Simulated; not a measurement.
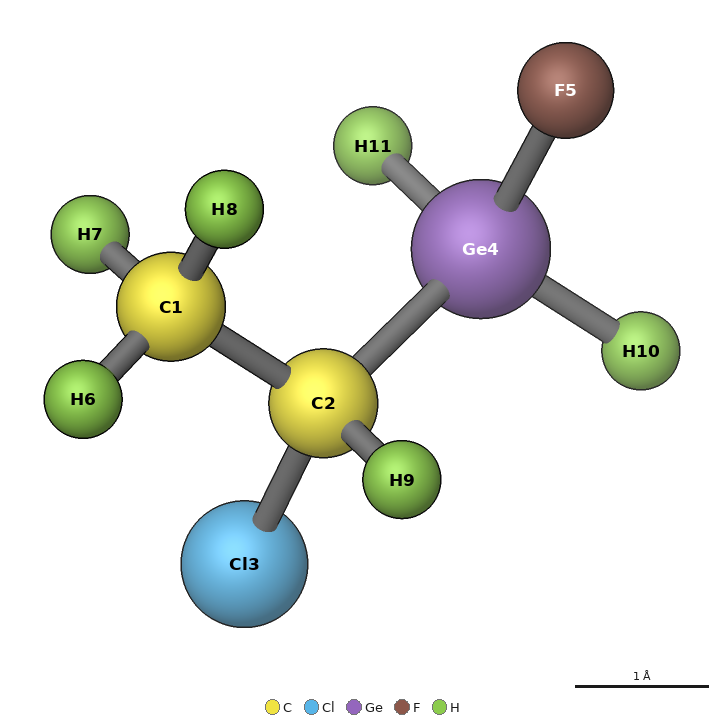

The geometry was computed by an optimisation with PBE-D4/def2-SVP. No frequency run is at hand to confirm it as a minimum.

List the bonds and their lengths.

```
   bond  length (Å)
  C1–C2       1.519
  C1–H6       1.109
  C1–H7       1.109
  C1–H8       1.111
 C2–Cl3       1.828
 C2–Ge4       1.976
  C2–H9       1.108
 Ge4–F5       1.770
Ge4–H10       1.547
Ge4–H11       1.549
```

Timing: the calculation behind this (11 atoms in its input) took 12 s on 2 threads of AMD EPYC 7R13. The host was shared, and the program was a development build.
